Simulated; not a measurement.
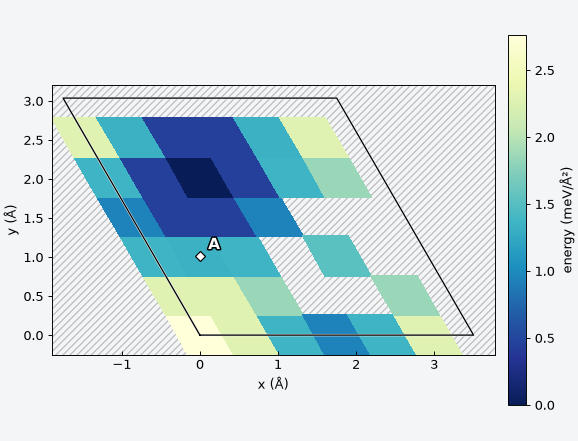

A bilayer with Te₂Pd on HfS₂ (1H type) (6 atoms in the cell). The upper layer of a bilayer is slid over the lower one; relaxed at each slide: nothing; the origin of the map has Te6 above S2; the distance between the facing planes is held at 3.64 Å. Places are given modulo a cell vector. The map is drawn in real space over the plane of the slide. The grid has 6 × 6 points; 9 points were computed and 21 follow by symmetry. At 6 points there is no value. Energies are in meV/Å², from the lowest grid point. At a held distance the lowest stacking need not be the one that binds best once the distance relaxes. These are results of DFT PBE+D3(BJ), scalar-relativistic, plane waves, PAW, not measurements. Settings: cutoff 420 eV, k-mesh 12×12×1, gaussian smearing 0.1 eV, no spin polarisation.

In the figure: one coloured cell a grid point, the outline of one cell of the plane, hatched blanks where no value was computed, the point A.

**Is A at rest? If not, where is it pushed?**

A, at (1/6, 2/6) of the cell vectors, is not a stationary point. The computed force is 0.023 eV/Å in the plane, pointing up in the picture (components 0.000 and 0.023 eV/Å, for the cell of 10.64 Å², or 2.2 meV/Å² for each Å).

PAW datasets: the set soft_1.

Cost: the run behind this (6 atoms in its input) took 25 min of wall time on one thread of Arm Neoverse V2. Launch command: `dft run input.yaml --threads 1 --pin off --max-ram 3072MiB --backend cpu --events-out ev --progress --plain --runs-dir out`. The host was shared, and the program was a development build.
